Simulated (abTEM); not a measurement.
# How WBr₃ diffracts electrons along [100]

WBr₃ (space group P6₃/mcm, No. 193); a = 7.921 Å and c = 5.239 Å. A parallel beam of 200 keV electrons enters along [100]; the intensities behind ever thicker crystals come from a multislice simulation (abTEM), averaged over 3 snapshots of vibrating atoms. Each diffracted beam stands for itself alone; its equivalents by symmetry are as strong.

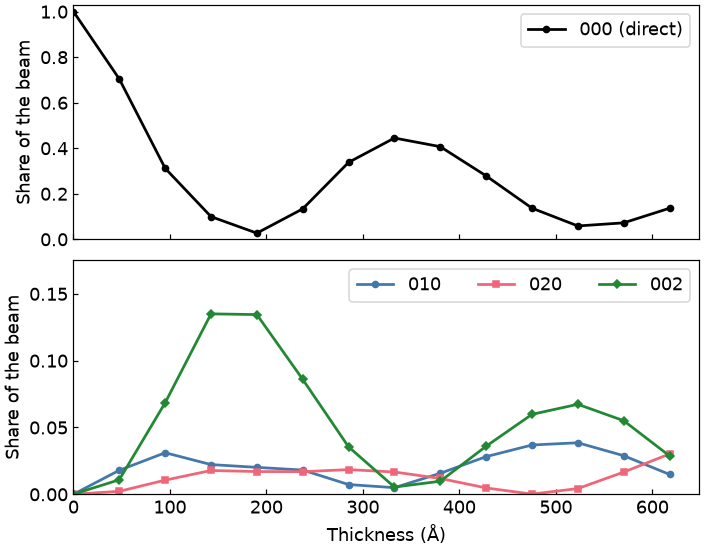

The direct beam falls to 3 % near 190 Å and is back at 44 % near 333 Å. Electrons scatter so strongly that those in the diffracted beams are scattered back again; in thick crystals intensity swings to and fro between the beams. The strongest diffracted beam, 002, reaches 13.5 % at 143 Å. The potential includes the change by bonding. With free atoms instead, the largest difference among the thicknesses shown is on 000 at 618 Å: 15.3 instead of 13.6 %. The points lie 48 Å apart, so quicker swings would not show. The structure is taken as given: this run doesn't tell whether it is the form that the compound takes at room conditions.

Run time: 35 s on 1 thread of AMD EPYC 9B14 (Zen 4), shared host (abTEM, diffraction pattern, WBr3).
